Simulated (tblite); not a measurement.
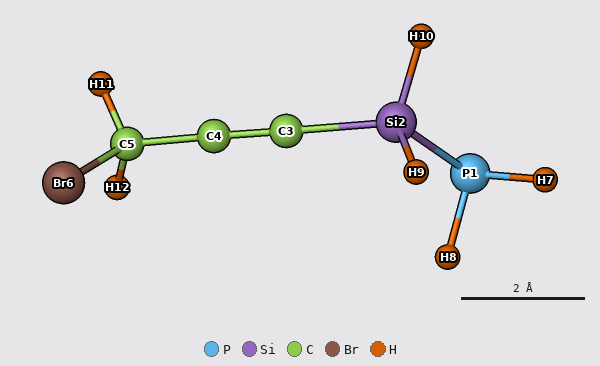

**Figure 1.** The input geometry (ball-and-stick view, seen at a tilt; atoms are numbered from 1 in the order of the input). Bond lengths as drawn: Br–C 1.95 Å, C–C 1.21 to 1.46 Å, C–H 1.09 to 1.10 Å, C–Si 1.85 Å, H–P 1.41 to 1.42 Å, H–Si 1.47 to 1.49 Å and P–Si 2.23 Å.

Geometry relaxation, with input and output: C₃H₆BrPSi

System: C₃H₆BrPSi, SMILES P[SiH2]C#CCBr.
Method: GFN2-xTB geometry optimisation, gas phase (tblite 0.8.0).

## Input file
```
{"job": {"xc": "GFN2-xTB", "basis": "xTB", "kind": "relax"}, "charge": 0, "multiplicity": 1}
P      2.336900    -1.681000     0.844800
Si     1.681200     0.066600    -0.383900
C     -0.162600     0.186700    -0.252300
C     -1.368400     0.287800    -0.182200
C     -2.822700     0.385500    -0.064600
Br    -3.358100     2.241800     0.184400
H      3.708000    -1.365900     0.872200
H      2.050700    -1.109200     2.114700
H      2.350700     1.267000     0.180200
H      2.124600    -0.151900    -1.769600
H     -3.323000     0.044600    -0.984500
H     -3.216200    -0.172600     0.785000
```

The first line tells a small driver script what to run in tblite; the rest is the geometry in Å.

Run on 1 CPU thread, shared host.

Run as:
```bash
OMP_NUM_THREADS=1 python <driver script> task.json out
```

## What the program printed
```
step      E/eV     max force
  0    -482.61143    0.803
  1    -482.64047    0.579
  2    -482.64541    1.983
  3    -482.66570    0.379
  4    -482.67296    0.363
  5    -482.68674    0.308
  6    -482.68932    0.162
  7    -482.69137    0.135
  8    -482.69328    0.222
  9    -482.69548    0.211
 10    -482.69716    0.134
 11    -482.69849    0.140
 12    -482.69947    0.119
 13    -482.70019    0.111
 14    -482.70065    0.060
 15    -482.70089    0.037
 16    -482.70089    0.037
 17    -482.70097    0.043
 18    -482.70115    0.078
 19    -482.70127    0.038
 20    -482.70138    0.053
 21    -482.70159    0.077
 22    -482.70174    0.051
 23    -482.70185    0.025
 24    -482.70192    0.026
 25    -482.70198    0.033
 26    -482.70203    0.022
 27    -482.70209    0.024
 28    -482.70214    0.022
 29    -482.70218    0.027
 30    -482.70221    0.017
 31    -482.70223    0.013
 32    -482.70224    0.016
 33    -482.70227    0.019
 34    -482.70229    0.016
 35    -482.70231    0.014
 36    -482.70232    0.010
 37    -482.70233    0.011
 38    -482.70234    0.009
 39    -482.70235    0.011
 40    -482.70236    0.011
 41    -482.70237    0.015
 42    -482.70239    0.016
 43    -482.70240    0.011
 44    -482.70241    0.012
 45    -482.70243    0.015
 46    -482.70244    0.019
 47    -482.70247    0.020
 48    -482.70249    0.014
 49    -482.70250    0.009
 50    -482.70251    0.008
 51    -482.70251    0.009
 52    -482.70252    0.010
 53    -482.70253    0.009
 54    -482.70254    0.010
 55    -482.70255    0.009
 56    -482.70256    0.009
 57    -482.70256    0.010
 58    -482.70257    0.006
 59    -482.70257    0.006
 60    -482.70258    0.007
 61    -482.70259    0.012
 62    -482.70260    0.014
 63    -482.70261    0.010
 64    -482.70261    0.006
 65    -482.70261    0.004
 66    -482.70261    0.004
 67    -482.70261    0.005
 68    -482.70262    0.005
 69    -482.70262    0.004
```

## Trajectory as extended XYZ (Å, eV, eV/Å), 12 frames, from step=0 to step=69
```
12
Properties=species:S:1:pos:R:3:forces:R:3 step=0 energy=-482.61143
P     2.3369   -1.6810    0.8448    0.0860  -0.1950   0.5810
Si    1.6812    0.0666   -0.3839    0.3810   0.3440   0.1460
C    -0.1626    0.1867   -0.2523   -0.5710   0.1670  -0.0240
C    -1.3684    0.2878   -0.1822   -0.1070  -0.2470   0.0980
C    -2.8227    0.3855   -0.0646    0.6070  -0.2940  -0.4360
Br   -3.3581    2.2418    0.1844   -0.1010   0.3320   0.0660
H     3.7080   -1.3659    0.8722   -0.4740   0.0770   0.0600
H     2.0507   -1.1092    2.1147    0.2660  -0.1730  -0.6320
H     2.3507    1.2670    0.1802   -0.3100  -0.0710  -0.1920
H     2.1246   -0.1519   -1.7696   -0.1500   0.0010   0.0780
H    -3.3230    0.0446   -0.9845    0.2250   0.0700   0.1870
H    -3.2162   -0.1726    0.7850    0.1480  -0.0110   0.0670
12
Properties=species:S:1:pos:R:3:forces:R:3 step=6 energy=-482.68932
P     2.3227   -1.7201    0.8538   -0.0330   0.0480   0.0330
Si    1.6870    0.0653   -0.3595    0.0940   0.0310   0.0240
C    -0.1586    0.2084   -0.2592    0.0080  -0.0040   0.0240
C    -1.3622    0.2511   -0.1749   -0.0980   0.0850  -0.0020
C    -2.7945    0.3737   -0.0754    0.0760   0.0150  -0.0330
Br   -3.3606    2.2645    0.1888    0.1000  -0.1250  -0.0240
H     3.6566   -1.3480    0.8869   -0.0170  -0.0200  -0.0510
H     2.0848   -1.1104    2.0741   -0.0360  -0.0410  -0.0010
H     2.3105    1.2909    0.1630   -0.1300   0.0170  -0.0280
H     2.0965   -0.1526   -1.7513   -0.0590  -0.0240   0.0110
H    -3.2965    0.0453   -0.9883    0.0750   0.0200   0.0280
H    -3.1846   -0.1688    0.7860    0.0210  -0.0020   0.0200
12
Properties=species:S:1:pos:R:3:forces:R:3 step=12 energy=-482.69947
P     2.3083   -1.7187    0.8553   -0.0230   0.0070  -0.0150
Si    1.6896    0.0696   -0.3524    0.0640   0.0220  -0.0110
C    -0.1490    0.2107   -0.2504    0.0350  -0.0020   0.0080
C    -1.3504    0.2647   -0.1747   -0.0990  -0.0580   0.0330
C    -2.7795    0.3706   -0.0745    0.0280   0.0120  -0.0330
Br   -3.3305    2.2485    0.1839   -0.0180   0.0950   0.0120
H     3.6431   -1.3541    0.8714    0.0130  -0.0240   0.0020
H     2.0748   -1.1205    2.0803   -0.0080  -0.0080   0.0220
H     2.2609    1.3208    0.1556   -0.0110   0.0410  -0.0020
H     2.0708   -0.1640   -1.7471    0.0060  -0.0140  -0.0190
H    -3.2704    0.0433   -0.9917    0.0020  -0.0340   0.0030
H    -3.1665   -0.1716    0.7884    0.0100  -0.0370   0.0000
12
Properties=species:S:1:pos:R:3:forces:R:3 step=18 energy=-482.70115
P     2.3034   -1.7147    0.8539   -0.0100  -0.0160  -0.0210
Si    1.6942    0.0758   -0.3530   -0.0130   0.0100  -0.0200
C    -0.1467    0.2101   -0.2468   -0.0780  -0.0020   0.0080
C    -1.3499    0.2577   -0.1709    0.0760  -0.0060   0.0020
C    -2.7782    0.3723   -0.0747    0.0370  -0.0380  -0.0170
Br   -3.3260    2.2535    0.1836   -0.0030   0.0350   0.0030
H     3.6415   -1.3621    0.8705    0.0090  -0.0180   0.0110
H     2.0724   -1.1247    2.0830   -0.0020   0.0070   0.0180
H     2.2516    1.3341    0.1526    0.0080   0.0330  -0.0080
H     2.0690   -0.1680   -1.7492    0.0100   0.0030   0.0090
H    -3.2666    0.0397   -0.9912   -0.0100   0.0010  -0.0070
H    -3.1634   -0.1743    0.7861   -0.0230  -0.0080   0.0220
12
Properties=species:S:1:pos:R:3:forces:R:3 step=25 energy=-482.70198
P     2.2984   -1.7111    0.8498   -0.0050  -0.0080  -0.0010
Si    1.6962    0.0853   -0.3544   -0.0060  -0.0090   0.0000
C    -0.1465    0.2077   -0.2448   -0.0330   0.0050   0.0010
C    -1.3496    0.2500   -0.1670    0.0280   0.0050   0.0000
C    -2.7780    0.3671   -0.0733    0.0080   0.0060  -0.0020
Br   -3.3218    2.2550    0.1822    0.0150  -0.0040  -0.0010
H     3.6411   -1.3767    0.8768    0.0020  -0.0040  -0.0120
H     2.0727   -1.1267    2.0827   -0.0130   0.0070   0.0110
H     2.2524    1.3485    0.1430   -0.0060   0.0090  -0.0060
H     2.0763   -0.1662   -1.7479   -0.0010   0.0100   0.0050
H    -3.2687    0.0401   -0.9909    0.0090  -0.0100   0.0030
H    -3.1714   -0.1737    0.7881    0.0030  -0.0070   0.0010
12
Properties=species:S:1:pos:R:3:forces:R:3 step=31 energy=-482.70223
P     2.2944   -1.7110    0.8504   -0.0080   0.0040   0.0010
Si    1.6957    0.0872   -0.3534    0.0120  -0.0010   0.0010
C    -0.1464    0.2082   -0.2445    0.0030   0.0010   0.0000
C    -1.3490    0.2491   -0.1648    0.0070  -0.0060   0.0000
C    -2.7769    0.3659   -0.0722   -0.0020  -0.0030   0.0000
Br   -3.3146    2.2545    0.1812   -0.0010   0.0030   0.0000
H     3.6395   -1.3835    0.8745   -0.0130   0.0010  -0.0010
H     2.0685   -1.1260    2.0841    0.0040   0.0010  -0.0040
H     2.2491    1.3550    0.1366   -0.0050  -0.0020   0.0040
H     2.0785   -0.1618   -1.7462   -0.0020   0.0010  -0.0040
H    -3.2658    0.0368   -0.9898    0.0000  -0.0010  -0.0050
H    -3.1718   -0.1752    0.7882    0.0040  -0.0010   0.0080
12
Properties=species:S:1:pos:R:3:forces:R:3 step=37 energy=-482.70233
P     2.2884   -1.7109    0.8507    0.0000   0.0040   0.0040
Si    1.6974    0.0883   -0.3538   -0.0050   0.0080  -0.0030
C    -0.1445    0.2090   -0.2443    0.0090  -0.0020  -0.0030
C    -1.3470    0.2465   -0.1642   -0.0110   0.0030  -0.0010
C    -2.7749    0.3641   -0.0716    0.0010  -0.0020   0.0020
Br   -3.3110    2.2540    0.1802    0.0000  -0.0030  -0.0010
H     3.6337   -1.3862    0.8729    0.0010  -0.0050  -0.0010
H     2.0675   -1.1239    2.0842   -0.0030   0.0020  -0.0030
H     2.2462    1.3580    0.1365    0.0040  -0.0050   0.0050
H     2.0789   -0.1593   -1.7472    0.0030  -0.0010  -0.0010
H    -3.2638    0.0351   -0.9895    0.0000  -0.0010   0.0060
H    -3.1694   -0.1756    0.7902    0.0020   0.0010  -0.0030
12
Properties=species:S:1:pos:R:3:forces:R:3 step=43 energy=-482.70240
P     2.2824   -1.7082    0.8508   -0.0020  -0.0090  -0.0040
Si    1.6982    0.0918   -0.3559    0.0020  -0.0090   0.0030
C    -0.1435    0.2089   -0.2467   -0.0080   0.0060  -0.0050
C    -1.3460    0.2459   -0.1650    0.0060  -0.0020   0.0010
C    -2.7736    0.3625   -0.0703   -0.0010   0.0010  -0.0020
Br   -3.3086    2.2528    0.1787   -0.0040   0.0000   0.0010
H     3.6296   -1.3920    0.8711    0.0000  -0.0010   0.0030
H     2.0645   -1.1193    2.0837    0.0010   0.0060   0.0000
H     2.2475    1.3584    0.1407    0.0040   0.0030  -0.0020
H     2.0812   -0.1574   -1.7487    0.0030   0.0050   0.0030
H    -3.2634    0.0320   -0.9868   -0.0050  -0.0030  -0.0010
H    -3.1670   -0.1761    0.7924    0.0010   0.0010   0.0040
12
Properties=species:S:1:pos:R:3:forces:R:3 step=50 energy=-482.70251
P     2.2742   -1.7088    0.8514   -0.0020   0.0030  -0.0030
Si    1.6996    0.0939   -0.3565    0.0010  -0.0040  -0.0020
C    -0.1425    0.2131   -0.2536   -0.0040   0.0020   0.0040
C    -1.3448    0.2451   -0.1668    0.0040   0.0030  -0.0060
C    -2.7724    0.3602   -0.0689    0.0000   0.0010   0.0010
Br   -3.3086    2.2506    0.1768   -0.0040   0.0010  -0.0010
H     3.6235   -1.4013    0.8700    0.0000  -0.0010   0.0000
H     2.0612   -1.1103    2.0805    0.0010  -0.0040   0.0060
H     2.2518    1.3577    0.1449   -0.0010  -0.0010  -0.0020
H     2.0872   -0.1510   -1.7486    0.0040   0.0020   0.0000
H    -3.2656    0.0260   -0.9824    0.0010  -0.0010   0.0000
H    -3.1623   -0.1758    0.7971    0.0010  -0.0020   0.0040
12
Properties=species:S:1:pos:R:3:forces:R:3 step=56 energy=-482.70256
P     2.2695   -1.7086    0.8519    0.0030   0.0000   0.0080
Si    1.7003    0.0942   -0.3577   -0.0010   0.0090   0.0010
C    -0.1420    0.2161   -0.2554    0.0080  -0.0020  -0.0030
C    -1.3443    0.2469   -0.1698   -0.0060   0.0030   0.0050
C    -2.7720    0.3595   -0.0679    0.0000  -0.0010  -0.0010
Br   -3.3118    2.2494    0.1752   -0.0030  -0.0010  -0.0010
H     3.6202   -1.4062    0.8692   -0.0030  -0.0010  -0.0020
H     2.0604   -1.1087    2.0815    0.0000  -0.0060  -0.0050
H     2.2534    1.3571    0.1452   -0.0020   0.0000   0.0000
H     2.0925   -0.1472   -1.7490   -0.0010  -0.0040   0.0000
H    -3.2667    0.0226   -0.9796   -0.0010  -0.0010   0.0020
H    -3.1584   -0.1758    0.8004    0.0050   0.0030  -0.0040
12
Properties=species:S:1:pos:R:3:forces:R:3 step=62 energy=-482.70260
P     2.2655   -1.7083    0.8522   -0.0040  -0.0020  -0.0130
Si    1.7013    0.0967   -0.3580    0.0010  -0.0100   0.0020
C    -0.1409    0.2180   -0.2582   -0.0090   0.0040   0.0000
C    -1.3432    0.2498   -0.1708    0.0070   0.0000   0.0000
C    -2.7709    0.3595   -0.0673    0.0000   0.0020  -0.0010
Br   -3.3165    2.2479    0.1730   -0.0010   0.0000  -0.0010
H     3.6167   -1.4107    0.8676    0.0050   0.0010   0.0010
H     2.0597   -1.1099    2.0824   -0.0010   0.0040   0.0060
H     2.2540    1.3590    0.1455    0.0020   0.0060   0.0020
H     2.0960   -0.1466   -1.7484   -0.0010  -0.0020   0.0030
H    -3.2670    0.0188   -0.9767    0.0020  -0.0010  -0.0030
H    -3.1536   -0.1750    0.8028   -0.0010  -0.0010   0.0050
12
Properties=species:S:1:pos:R:3:forces:R:3 step=69 energy=-482.70262
P     2.2632   -1.7085    0.8510    0.0010  -0.0010   0.0020
Si    1.7017    0.0978   -0.3575    0.0010   0.0020   0.0000
C    -0.1405    0.2215   -0.2599    0.0020   0.0000   0.0020
C    -1.3427    0.2519   -0.1712    0.0000   0.0010   0.0000
C    -2.7704    0.3593   -0.0667    0.0010   0.0000   0.0010
Br   -3.3201    2.2469    0.1706    0.0000   0.0010  -0.0020
H     3.6154   -1.4137    0.8666   -0.0020   0.0000   0.0000
H     2.0589   -1.1105    2.0821    0.0000  -0.0010  -0.0020
H     2.2546    1.3602    0.1463    0.0010  -0.0010   0.0000
H     2.0978   -0.1471   -1.7472   -0.0010   0.0010  -0.0010
H    -3.2661    0.0158   -0.9754    0.0000  -0.0020   0.0030
H    -3.1506   -0.1742    0.8053   -0.0030  -0.0010  -0.0020
```

## Results in brief

| quantity | value |
| --- | --- |
| outcome | converged |
| total energy | −482.7026 eV |
| peak memory | 0.18 GiB |

Run time: the GFN2-xTB geometry optimisation behind this (12 atoms in its input) needed 0.34 s on one thread of Arm Neoverse V2. The machine was shared with other jobs, which can slow a run.
